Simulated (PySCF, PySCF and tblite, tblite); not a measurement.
# (CF3)2CHOH (HFIP) (C3H2F6O): conformers and averaged spectra

Aim: find the conformers of (CF3)2CHOH (HFIP) (C3H2F6O) (`OC(C(F)(F)F)C(F)(F)F`), weigh them, and average their properties.

Programs: PySCF 2.14.0 with density-fitted response routines of our own, and tblite 0.8.0. All values are computed, except where a source is named. Atoms count from 0 throughout.

## 1. The molecule as given

12 atoms, charge 0, multiplicity 1; geometry from: MMFF94s geometry.

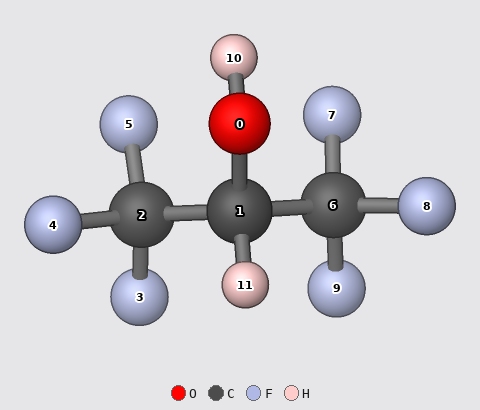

The starting geometry (oxygen red, carbon dark grey, fluorine light blue, hydrogen pink), atoms numbered.

## 2. GFN2-xTB relaxation, conformer 1

Job settings and geometry (Å):

```
{"job": {"xc": "GFN2-xTB", "basis": "xTB", "kind": "relax"}, "charge": 0, "multiplicity": 1}
O      0.435100     1.504500    -0.837100
C      0.067200     0.570100     0.205100
C     -1.256500    -0.098700    -0.033000
F     -1.620800    -0.933200     0.943300
F     -2.247500     0.833900    -0.118500
F     -1.274300    -0.783400    -1.202200
C      1.089500    -0.543200     0.349600
F      1.212500    -1.252400    -0.785500
F      2.319400    -0.041600     0.630200
F      0.784200    -1.403400     1.354900
H      0.467800     1.009400    -1.679500
H      0.024500     1.137400     1.146800
```

Launch:

```console
> OMP_NUM_THREADS=1 python ens_run.py task.json out
```

This one command runs the whole study; its stages follow in the order run.

The log of the run:

```text
step      E/eV     max force
  0   -1085.68070    2.119
  1   -1085.81675    0.684
  2   -1085.82910    0.339
  3   -1085.83744    0.266
  4   -1085.84241    0.179
  5   -1085.84586    0.169
  6   -1085.84944    0.181
  7   -1085.85184    0.123
  8   -1085.85329    0.096
  9   -1085.85437    0.094
 10   -1085.85567    0.156
 11   -1085.85736    0.167
 12   -1085.85930    0.126
 13   -1085.86084    0.092
 14   -1085.86159    0.069
 15   -1085.86188    0.037
 16   -1085.86188    0.037
 17   -1085.86196    0.033
 18   -1085.86213    0.029
 19   -1085.86217    0.025
 20   -1085.86222    0.019
 21   -1085.86225    0.019
 22   -1085.86228    0.016
 23   -1085.86230    0.012
 24   -1085.86232    0.012
 25   -1085.86234    0.016
 26   -1085.86237    0.019
 27   -1085.86241    0.022
 28   -1085.86246    0.026
 29   -1085.86252    0.029
 30   -1085.86259    0.029
 31   -1085.86267    0.023
 32   -1085.86273    0.020
 33   -1085.86278    0.023
 34   -1085.86282    0.025
 35   -1085.86284    0.016
 36   -1085.86286    0.008
 37   -1085.86287    0.008
 38   -1085.86287    0.007
 39   -1085.86288    0.008
 40   -1085.86289    0.007
 41   -1085.86290    0.007
 42   -1085.86290    0.006
 43   -1085.86290    0.003
```

The energy fell by 0.182 eV, and the atoms moved 0.07 Å (root mean square).

**GFN2-xTB relaxation, conformer 2**

Job settings and geometry (Å):

```
{"job": {"xc": "GFN2-xTB", "basis": "xTB", "kind": "relax"}, "charge": 0, "multiplicity": 1}
O     -0.117000     1.090300    -1.371000
C     -0.121700     0.505600    -0.053900
C     -1.256900    -0.458400     0.191000
F     -2.454500     0.179400    -0.007400
F     -1.240000    -1.520700    -0.632800
F     -1.280500    -0.921400     1.454300
C      1.154800    -0.262100     0.239800
F      1.313500    -1.348600    -0.530100
F      2.223300     0.542800     0.001000
F      1.240500    -0.648200     1.537500
H      0.743100     1.507400    -1.515700
H     -0.203500     1.333100     0.661300
```

The log of the run:

```text
step      E/eV     max force
  0   -1085.58537    1.932
  1   -1085.70407    0.607
  2   -1085.72503    0.387
  3   -1085.74687    0.400
  4   -1085.75836    0.275
  5   -1085.76454    0.219
  6   -1085.76981    0.168
  7   -1085.77373    0.175
  8   -1085.77709    0.164
  9   -1085.78024    0.186
 10   -1085.78341    0.181
 11   -1085.78668    0.153
 12   -1085.78988    0.153
 13   -1085.79242    0.110
 14   -1085.79384    0.071
 15   -1085.79451    0.058
 16   -1085.79489    0.047
 17   -1085.79518    0.045
 18   -1085.79541    0.038
 19   -1085.79541    0.038
 20   -1085.79549    0.034
 21   -1085.79562    0.023
 22   -1085.79567    0.025
 23   -1085.79577    0.025
 24   -1085.79586    0.031
 25   -1085.79596    0.031
 26   -1085.79604    0.025
 27   -1085.79610    0.020
 28   -1085.79617    0.021
 29   -1085.79622    0.020
 30   -1085.79627    0.019
 31   -1085.79632    0.022
 32   -1085.79636    0.020
 33   -1085.79640    0.018
 34   -1085.79645    0.020
 35   -1085.79651    0.021
 36   -1085.79657    0.024
 37   -1085.79665    0.024
 38   -1085.79672    0.027
 39   -1085.79680    0.028
 40   -1085.79687    0.027
 41   -1085.79693    0.019
 42   -1085.79698    0.020
 43   -1085.79704    0.022
 44   -1085.79710    0.024
 45   -1085.79717    0.025
 46   -1085.79724    0.020
 47   -1085.79731    0.021
 48   -1085.79740    0.027
 49   -1085.79749    0.034
 50   -1085.79757    0.034
 51   -1085.79766    0.026
 52   -1085.79775    0.024
 53   -1085.79786    0.026
 54   -1085.79798    0.029
 55   -1085.79809    0.028
 56   -1085.79820    0.024
 57   -1085.79829    0.031
 58   -1085.79838    0.029
 59   -1085.79851    0.032
 60   -1085.79870    0.039
 61   -1085.79892    0.041
 62   -1085.79902    0.023
 63   -1085.79908    0.022
 64   -1085.79912    0.024
 65   -1085.79922    0.025
 66   -1085.79931    0.025
 67   -1085.79937    0.015
 68   -1085.79940    0.013
 69   -1085.79941    0.010
 70   -1085.79943    0.011
 71   -1085.79945    0.011
 72   -1085.79946    0.009
 73   -1085.79948    0.010
 74   -1085.79949    0.010
 75   -1085.79951    0.012
 76   -1085.79953    0.013
 77   -1085.79955    0.009
 78   -1085.79956    0.007
 79   -1085.79957    0.006
 80   -1085.79957    0.004
 81   -1085.79957    0.004
```

Relaxing gained 0.214 eV and moved the atoms by 0.15 Å on average (rms).

## 3. DFT optimisation, start 1: PBE0-D3(BJ)/def2-SVP

Job settings and geometry (Å):

```
{"job": {"kind": "geom", "xc": "PBE0", "basis": "def2-SVP", "d3": "d3bj", "grid": 1, "maxiter": 40}, "charge": 0, "multiplicity": 1}
O      0.407754     1.417035    -0.823811
C      0.071771     0.549968     0.201059
C     -1.321234    -0.074788    -0.043520
F     -1.683706    -0.932461     0.907972
F     -2.252695     0.877342    -0.097002
F     -1.355241    -0.722985    -1.213663
C      1.147412    -0.548175     0.365965
F      1.308051    -1.235308    -0.770934
F      2.326155    -0.000189     0.661529
F      0.860894    -1.418903     1.331301
H      0.461307     0.952642    -1.673496
H      0.030730     1.135137     1.128572
```

The log of the run:

```text
step      E/eV     max force
  0    -21455.00972   0.8653
  1    -21455.04090   0.2844
  2    -21455.04520   0.0587
  3    -21455.04533   0.0352
  4    -21455.04525   0.0332
  5    -21455.04537   0.0139
```

It took 43 s on 1 thread of Intel Xeon 6975P-C, shared host; peak memory 0.58 GiB.

Relaxing gained 0.036 eV and moved the atoms by 0.05 Å on average (rms).

## 4. DFT optimisation, start 2: PBE0-D3(BJ)/def2-SVP

Job settings and geometry (Å):

```
{"job": {"kind": "geom", "xc": "PBE0", "basis": "def2-SVP", "d3": "d3bj", "grid": 1, "maxiter": 40}, "charge": 0, "multiplicity": 1}
O     -0.124013     0.967572    -1.330344
C     -0.096736     0.489422    -0.029570
C     -0.778974    -0.892533    -0.046688
F     -2.074902    -0.765022    -0.327770
F     -0.249442    -1.714916    -0.941027
F     -0.694847    -1.484511     1.149389
C      1.346061     0.386497     0.515468
F      2.059229    -0.589053    -0.031762
F      1.986473     1.539277     0.255662
F      1.365466     0.220474     1.837590
H      0.639210     1.533930    -1.510746
H     -0.661992     1.123690     0.676626
```

The log of the run:

```text
step      E/eV     max force
  0    -21454.92033   0.7332
  1    -21454.93627   1.7080
  2    -21454.92081   0.7255
  3    -21454.96756   0.2553
  4    -21454.97241   0.2187
  5    -21454.97425   0.3690
  6    -21454.98048   0.2643
  7    -21454.98074   0.2290
  8    -21454.98524   0.2774
  9    -21454.98587   0.1199
 10    -21454.98680   0.1174
 11    -21454.98692   0.1041
 12    -21454.98696   0.0119
```

Wall time 95 s (1 thread of Intel Xeon 6975P-C, shared host); peak memory 0.58 GiB.

Gain 0.067 eV; displacement 0.12 Å root mean square.

## 5. Shieldings, conformer 1: PBE0/pcSseg-1 in chloroform

Job settings and geometry (Å):

```
{"job": {"xc": "PBE0", "basis": "pcSseg-1", "solvent": "chloroform", "kind": "nmr", "pop": true}, "charge": 0, "multiplicity": 1}
O      0.409462     1.386972    -0.828722
C      0.068904     0.518786     0.193582
C     -1.326096    -0.062869    -0.053479
F     -1.679893    -0.949462     0.868363
F     -2.224100     0.914702    -0.056342
F     -1.369608    -0.660208    -1.249958
C      1.158884    -0.541631     0.373385
F      1.319478    -1.238231    -0.756641
F      2.313585     0.051555     0.651602
F      0.881440    -1.394056     1.352850
H      0.429676     0.883007    -1.653487
H      0.019467     1.090752     1.132819
```

The log of the run:

```text
coarse grid: 12104 points
cycle   1  E = -788.6015796641  dE =  1.918e+00  |g| = 1.321e+00  |ddm| = 3.045e+00
cycle   2  E = -788.2535604250  dE =  3.480e-01  |g| = 2.026e+00  |ddm| = 1.732e+00
cycle   3  E = -788.8883184740  dE = -6.348e-01  |g| = 7.495e-02  |ddm| = 1.122e+00
cycle   4  E = -788.8889095617  dE = -5.911e-04  |g| = 5.158e-02  |ddm| = 7.508e-02
cycle   5  E = -788.8893799713  dE = -4.704e-04  |g| = 9.529e-03  |ddm| = 3.321e-02
cycle   6  E = -788.8893910402  dE = -1.107e-05  |g| = 3.302e-03  |ddm| = 6.415e-03
cycle   7  E = -788.8893929020  dE = -1.862e-06  |g| = 3.319e-04  |ddm| = 2.337e-03
final grid: 125200 points
cycle   8  E = -788.9948988840  dE = -5.985e-05  |g| = 8.421e-03  |ddm| = 2.524e-02
cycle   9  E = -788.9948863514  dE =  1.253e-05  |g| = 1.231e-02  |ddm| = 1.193e-02
cycle  10  E = -788.9949114195  dE = -2.507e-05  |g| = 4.714e-04  |ddm| = 6.753e-03
cycle  11  E = -788.9949114535  dE = -3.397e-08  |g| = 2.106e-04  |ddm| = 4.759e-04
cycle  12  E = -788.9949114610  dE = -7.490e-09  |g| = 6.857e-05  |ddm| = 1.653e-04
cycle  13  E = -788.9949114617  dE = -6.653e-10  |g| = 1.479e-05  |ddm| = 4.578e-05
converged SCF energy = -788.9949114617

GIAO shielding tensors (ppm)
atom      isotropic    diamagn.    paramagn.     s11        s22        s33       span
  0 O      313.549     388.445     -74.896    300.112    302.637    337.896     37.784
  1 C      113.314     247.784    -134.470     99.637    113.010    127.296     27.660
  2 C       56.863     241.860    -184.997     52.554     57.319     60.717      8.163
  3 F      267.948     472.962    -205.014    192.009    279.421    332.414    140.405
  4 F      261.341     470.964    -209.624    183.853    255.056    345.113    161.259
  5 F      274.497     474.253    -199.757    193.128    281.960    348.402    155.274
  6 C       56.871     241.946    -185.076     52.546     57.338     60.728      8.182
  7 F      274.821     474.323    -199.501    194.506    282.197    347.761    153.255
  8 F      262.031     470.947    -208.916    184.148    256.933    345.011    160.864
  9 F      266.853     472.911    -206.058    190.475    277.719    332.366    141.891
 10 H       29.203      31.398      -2.195     21.481     25.950     40.178     18.698
 11 H       27.136      28.279      -1.144     25.489     25.657     30.260      4.771
```

Wall time 18 s (1 thread of Intel Xeon 6975P-C, shared host); peak memory 1.1 GiB.

This run: HOMO -9.30 eV, LUMO 1.45 eV; dipole 0.49 D.

## 6. Single-point energy, conformer 1: PBE0/def2-SVPD in chloroform

The job, as its differences from that of step 5:

```diff
@@ -1,2 +1,2 @@
-{"job": {"xc": "PBE0", "basis": "pcSseg-1", "solvent": "chloroform", "kind": "nmr", "pop": true}, "charge": 0, "multiplicity": 1}
+{"job": {"xc": "PBE0", "basis": "def2-SVPD", "solvent": "chloroform", "kind": "sp"}, "charge": 0, "multiplicity": 1}
 O      0.409462     1.386972    -0.828722
```

The log of the run:

```text
coarse grid: 12104 points
cycle   1  E = -788.1318597413  dE =  1.855e+00  |g| = 1.244e+00  |ddm| = 4.313e+00
cycle   2  E = -787.8057779150  dE =  3.261e-01  |g| = 1.903e+00  |ddm| = 2.960e+00
cycle   3  E = -788.4011900409  dE = -5.954e-01  |g| = 8.232e-02  |ddm| = 1.854e+00
cycle   4  E = -788.4019808916  dE = -7.909e-04  |g| = 5.229e-02  |ddm| = 1.449e-01
cycle   5  E = -788.4024674288  dE = -4.865e-04  |g| = 1.072e-02  |ddm| = 5.943e-02
cycle   6  E = -788.4024841646  dE = -1.674e-05  |g| = 3.044e-03  |ddm| = 1.150e-02
cycle   7  E = -788.4024859431  dE = -1.779e-06  |g| = 3.655e-04  |ddm| = 3.731e-03
final grid: 125200 points
cycle   8  E = -788.5094948557  dE = -5.269e-05  |g| = 8.342e-03  |ddm| = 1.002e-01
cycle   9  E = -788.5094816741  dE =  1.318e-05  |g| = 1.221e-02  |ddm| = 1.961e-02
cycle  10  E = -788.5095075020  dE = -2.583e-05  |g| = 4.293e-04  |ddm| = 1.109e-02
cycle  11  E = -788.5095075310  dE = -2.900e-08  |g| = 2.351e-04  |ddm| = 7.528e-04
cycle  12  E = -788.5095075412  dE = -1.020e-08  |g| = 6.654e-05  |ddm| = 2.810e-04
cycle  13  E = -788.5095075419  dE = -6.762e-10  |g| = 1.526e-05  |ddm| = 6.989e-05
converged SCF energy = -788.5095075419
```

Wall time 14 s (1 thread of Intel Xeon 6975P-C, shared host); peak memory 0.97 GiB.

Key values: HOMO -9.44 eV, LUMO 0.49 eV; dipole 0.54 D.

## 7. Shieldings, conformer 2: PBE0/pcSseg-1 in chloroform

Job settings and geometry (Å):

```
{"job": {"xc": "PBE0", "basis": "pcSseg-1", "solvent": "chloroform", "kind": "nmr", "pop": false}, "charge": 0, "multiplicity": 1}
O     -0.028205     0.874431    -1.372505
C     -0.045869     0.439823    -0.059670
C     -0.781914    -0.898630    -0.040271
F     -2.050621    -0.716340    -0.393009
F     -0.242079    -1.776808    -0.872057
F     -0.763786    -1.414300     1.189265
C      1.374078     0.359582     0.509795
F      2.095996    -0.610124    -0.031959
F      1.988932     1.523721     0.244181
F      1.363883     0.196820     1.827523
H      0.414485     1.729976    -1.406496
H     -0.609368     1.106676     0.622032
```

The log of the run:

```text
coarse grid: 12104 points
cycle   1  E = -788.6031476251  dE =  1.923e+00  |g| = 1.313e+00  |ddm| = 3.046e+00
cycle   2  E = -788.2737270610  dE =  3.294e-01  |g| = 1.995e+00  |ddm| = 1.675e+00
cycle   3  E = -788.8865941098  dE = -6.129e-01  |g| = 7.318e-02  |ddm| = 1.075e+00
cycle   4  E = -788.8872252731  dE = -6.312e-04  |g| = 4.615e-02  |ddm| = 7.309e-02
cycle   5  E = -788.8876224120  dE = -3.971e-04  |g| = 8.824e-03  |ddm| = 3.123e-02
cycle   6  E = -788.8876322185  dE = -9.807e-06  |g| = 3.074e-03  |ddm| = 5.561e-03
final grid: 125200 points
cycle   7  E = -788.9929579560  dE = -5.896e-05  |g| = 9.911e-03  |ddm| = 2.391e-02
cycle   8  E = -788.9929405741  dE =  1.738e-05  |g| = 1.455e-02  |ddm| = 1.370e-02
cycle   9  E = -788.9929742407  dE = -3.367e-05  |g| = 3.793e-04  |ddm| = 7.973e-03
cycle  10  E = -788.9929742618  dE = -2.112e-08  |g| = 1.736e-04  |ddm| = 4.017e-04
cycle  11  E = -788.9929742667  dE = -4.954e-09  |g| = 5.075e-05  |ddm| = 1.280e-04
cycle  12  E = -788.9929742671  dE = -3.199e-10  |g| = 1.389e-05  |ddm| = 3.006e-05
converged SCF energy = -788.9929742671

GIAO shielding tensors (ppm)
atom      isotropic    diamagn.    paramagn.     s11        s22        s33       span
  0 O      314.708     387.570     -72.862    276.792    306.692    360.639     83.847
  1 C      111.697     246.285    -134.588    100.062    108.928    126.102     26.040
  2 C       57.488     240.040    -182.552     52.094     57.717     62.652     10.559
  3 F      259.459     471.358    -211.899    180.267    254.123    343.986    163.719
  4 F      273.471     472.441    -198.971    197.014    283.179    340.219    143.205
  5 F      264.022     473.168    -209.146    186.436    267.871    337.759    151.324
  6 C       56.644     242.954    -186.310     52.394     56.655     60.883      8.489
  7 F      275.781     472.893    -197.112    201.551    284.208    341.585    140.035
  8 F      264.999     471.956    -206.958    179.723    263.984    351.289    171.565
  9 F      262.910     472.650    -209.740    185.251    270.258    333.222    147.970
 10 H       29.122      30.271      -1.149     18.770     26.260     42.335     23.566
 11 H       26.952      29.064      -2.112     24.933     25.944     29.981      5.048
```

Run time: 17 s. Hardware: 1 thread of Intel Xeon 6975P-C, shared host; peak memory 1.1 GiB.

Key values: HOMO -9.17 eV, LUMO 1.25 eV; dipole 2.86 D.

## 8. Single-point energy, conformer 2: PBE0/def2-SVPD in chloroform

The job, as its differences from that of step 7:

```diff
@@ -1,2 +1,2 @@
-{"job": {"xc": "PBE0", "basis": "pcSseg-1", "solvent": "chloroform", "kind": "nmr", "pop": false}, "charge": 0, "multiplicity": 1}
+{"job": {"xc": "PBE0", "basis": "def2-SVPD", "solvent": "chloroform", "kind": "sp"}, "charge": 0, "multiplicity": 1}
 O     -0.028205     0.874431    -1.372505
```

The log of the run:

```text
coarse grid: 12104 points
cycle   1  E = -788.1350110674  dE =  1.858e+00  |g| = 1.235e+00  |ddm| = 4.317e+00
cycle   2  E = -787.8289536410  dE =  3.061e-01  |g| = 1.867e+00  |ddm| = 2.836e+00
cycle   3  E = -788.4005731276  dE = -5.716e-01  |g| = 7.948e-02  |ddm| = 1.750e+00
cycle   4  E = -788.4013867758  dE = -8.136e-04  |g| = 4.586e-02  |ddm| = 1.377e-01
cycle   5  E = -788.4017711177  dE = -3.843e-04  |g| = 1.044e-02  |ddm| = 5.575e-02
cycle   6  E = -788.4017869344  dE = -1.582e-05  |g| = 3.059e-03  |ddm| = 1.134e-02
cycle   7  E = -788.4017886570  dE = -1.723e-06  |g| = 3.720e-04  |ddm| = 3.491e-03
final grid: 125200 points
cycle   8  E = -788.5086893620  dE = -4.810e-05  |g| = 8.852e-03  |ddm| = 9.236e-02
cycle   9  E = -788.5086751208  dE =  1.424e-05  |g| = 1.285e-02  |ddm| = 2.012e-02
cycle  10  E = -788.5087032585  dE = -2.814e-05  |g| = 3.753e-04  |ddm| = 1.102e-02
cycle  11  E = -788.5087032781  dE = -1.956e-08  |g| = 2.407e-04  |ddm| = 7.194e-04
cycle  12  E = -788.5087032890  dE = -1.097e-08  |g| = 5.623e-05  |ddm| = 2.646e-04
cycle  13  E = -788.5087032895  dE = -4.734e-10  |g| = 1.461e-05  |ddm| = 6.373e-05
converged SCF energy = -788.5087032895
```

Run time: 14 s. Hardware: 1 thread of Intel Xeon 6975P-C, shared host; peak memory 0.97 GiB.

In short: HOMO -9.32 eV, LUMO 0.42 eV; dipole 2.95 D.

## 9. Couplings, conformer 1: B3LYP/pcJ-1+pcSseg-1

Job settings and geometry (Å):

```
{"job": {"xc": "B3LYP", "basis": {"default": "pcSseg-1", "H": "pcJ-1", "F": "pcJ-1"}, "nuclei": ["H", "F", "P", "Si", "B"], "kind": "j"}, "charge": 0, "multiplicity": 1}
O      0.409462     1.386972    -0.828722
C      0.068904     0.518786     0.193582
C     -1.326096    -0.062869    -0.053479
F     -1.679893    -0.949462     0.868363
F     -2.224100     0.914702    -0.056342
F     -1.369608    -0.660208    -1.249958
C      1.158884    -0.541631     0.373385
F      1.319478    -1.238231    -0.756641
F      2.313585     0.051555     0.651602
F      0.881440    -1.394056     1.352850
H      0.429676     0.883007    -1.653487
H      0.019467     1.090752     1.132819
```

The log of the run:

```text
coarse grid: 12104 points
cycle   1  E = -789.3797929861  dE =  1.875e+00  |g| = 1.417e+00  |ddm| = 2.941e+00
cycle   2  E = -788.8457721627  dE =  5.340e-01  |g| = 2.372e+00  |ddm| = 1.971e+00
cycle   3  E = -789.6981768219  dE = -8.524e-01  |g| = 9.893e-02  |ddm| = 1.333e+00
cycle   4  E = -789.6989776716  dE = -8.008e-04  |g| = 7.934e-02  |ddm| = 1.131e-01
cycle   5  E = -789.7000272168  dE = -1.050e-03  |g| = 1.386e-02  |ddm| = 4.844e-02
cycle   6  E = -789.7000516376  dE = -2.442e-05  |g| = 4.680e-03  |ddm| = 9.887e-03
cycle   7  E = -789.7000556701  dE = -4.033e-06  |g| = 4.282e-04  |ddm| = 3.410e-03
final grid: 125200 points
cycle   8  E = -789.7977618341  dE = -2.412e-04  |g| = 6.986e-03  |ddm| = 2.299e-02
cycle   9  E = -789.7977534507  dE =  8.383e-06  |g| = 1.016e-02  |ddm| = 8.679e-03
cycle  10  E = -789.7977685186  dE = -1.507e-05  |g| = 4.662e-04  |ddm| = 5.268e-03
cycle  11  E = -789.7977685311  dE = -1.252e-08  |g| = 3.590e-04  |ddm| = 5.027e-04
cycle  12  E = -789.7977685548  dE = -2.368e-08  |g| = 5.400e-05  |ddm| = 2.577e-04
cycle  13  E = -789.7977685552  dE = -3.938e-10  |g| = 1.670e-05  |ddm| = 3.387e-05
converged SCF energy = -789.7977685552

Indirect spin-spin couplings (Hz)
  i      j    bonds     total        FC       PSO       DSO        SD
  3 F    4 F    2     64.120    35.412   -21.476    -0.174    50.358
  3 F    5 F    2     63.489    35.376   -21.030     0.001    49.143
  3 F    7 F    4      1.357    -0.350     2.641    -0.118    -0.816
  3 F    8 F    4      1.988     2.475     0.735    -1.025    -0.197
  3 F    9 F    4     43.186    52.274   -13.333     1.430     2.815
  3 F   10 H    4     -1.727    -0.818     0.685    -1.411    -0.183
  3 F   11 H    3     -2.025    -2.464     0.336     0.493    -0.390
  4 F    5 F    2     61.269    39.419   -28.584    -0.090    50.524
  4 F    7 F    4      3.274     4.693     0.073    -1.120    -0.372
  4 F    8 F    4      9.761     6.812    -0.364    -1.094     4.407
  4 F    9 F    4      2.019     2.745     0.395    -0.981    -0.139
  4 F   11 H    3      3.329     2.983     0.120     0.768    -0.541
  5 F    7 F    4     17.014    20.631    -6.309     1.264     1.427
  5 F    8 F    4      3.297     4.884    -0.105    -1.093    -0.388
  5 F    9 F    4      1.750    -0.370     2.716    -0.281    -0.315
  5 F   10 H    4     -1.019    -0.923    -2.217     2.505    -0.383
  5 F   11 H    3     14.991    15.234     1.545    -1.824     0.036
  7 F    8 F    2     61.455    39.689   -28.643    -0.089    50.497
  7 F    9 F    2     62.880    35.042   -21.437    -0.003    49.279
  7 F   10 H    4     -0.593    -0.467    -2.094     2.315    -0.347
  7 F   11 H    3     16.245    16.513     1.517    -1.826     0.042
  8 F    9 F    2     64.968    35.344   -20.628    -0.178    50.430
  8 F   11 H    3      2.564     2.138     0.238     0.693    -0.505
  9 F   10 H    4     -1.721    -0.861     0.750    -1.455    -0.154
  9 F   11 H    3     -1.754    -2.149     0.252     0.592    -0.449
 10 H   11 H    3     17.578    18.003     3.390    -3.816         -
```

Run time: 54 s. Hardware: 1 thread of Intel Xeon 6975P-C, shared host; peak memory 1 GiB.

Key values: HOMO -9.18 eV, LUMO 0.71 eV; dipole 0.42 D.

(Continued in part 2 of 2.)
